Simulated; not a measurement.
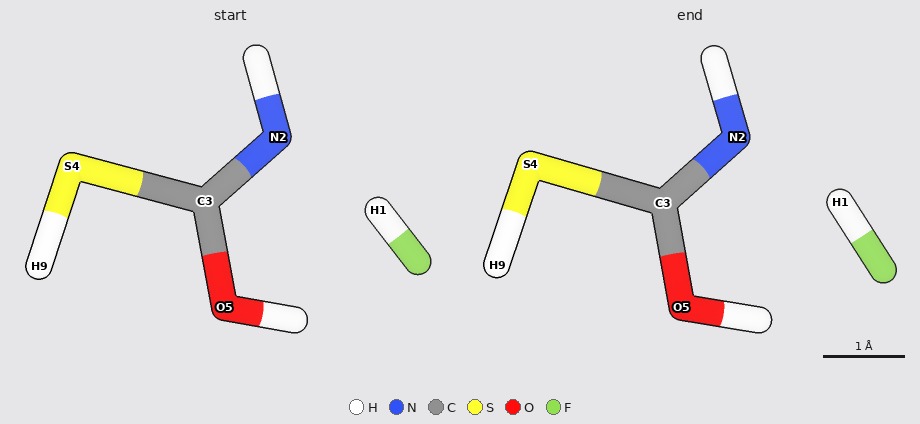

The structure of CH4FNOS (started from a transition state, displaced along its imaginary mode) before (left) and after (right) a relaxation, at one scale.

Style: stick. Shown at a tilt.

Method: RKS PBE0-D4/def2-TZVP. Set-up: force threshold 0.005 eV/Å; at most 200 steps.

Question: Describe what moved and what it gained.

Answer: The F atom moves most after the best rigid fit: 0.12 Å. By element the largest moves are F 0.12 Å, H 0.10 Å, O 0.03 Å, C 0.03 Å, S 0.02 Å, N 0.02 Å. Near-neighbour distances that change, for instance: F–H 0.801 → 0.994 Å, H–O 0.903 → 0.988 Å, C–O 1.342 → 1.319 Å, C–N 1.260 → 1.275 Å. Over 10 geometry steps the energy falls by 118.6 kJ/mol. The largest force component goes from 11 to 0.0021 eV/Å. Cost: 32 s on 4 threads of Arm Neoverse V1 (shared host).
